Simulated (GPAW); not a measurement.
# Where the electrons go in SnIr

SnIr (space group P6₃/mmc, No. 194), a = 3.165 Å and c = 8.370 Å. The map shows the electron density less that of free, spherical, neutral atoms set at the same places, in a plane through an Ir atom and its nearest Sn neighbour. It comes from a density by PBE in GPAW (a 450 eV cutoff and 8 × 8 × 3 k-points). The cell and the atoms were relaxed with PBE first. Green marks more electrons than in the free atoms, pink fewer; grey discs hide the 0.65 Å about each nucleus in or near the plane.

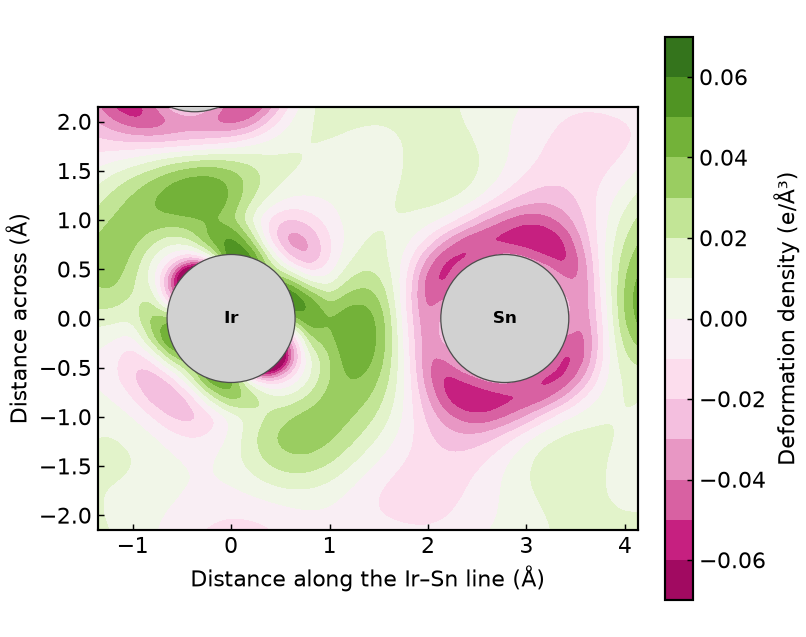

Ir and Sn are 2.78 Å apart. Along the line between them the deformation density peaks 0.72 Å from Ir, at 0.063 e/Å³; halfway it is 0.047 e/Å³. There is no strong ridge between the nuclei, as is usual for metals, whose bonding electrons are spread over the whole crystal. Counted over the region closer to an atom than to any other, the charges are Ir −0.17 e and Sn +0.17 e (positive where electrons were lost). The run says nothing on whether this crystal structure is the stable one.

Unless a measurement is named, the values are calculated.

The run (GPAW, SCF and density, PBE, SnIr, 4 atoms, k-mesh 8×8×3, cutoff 450 eV) took 20 s on 4 MPI ranks of Arm Neoverse N1, shared host.
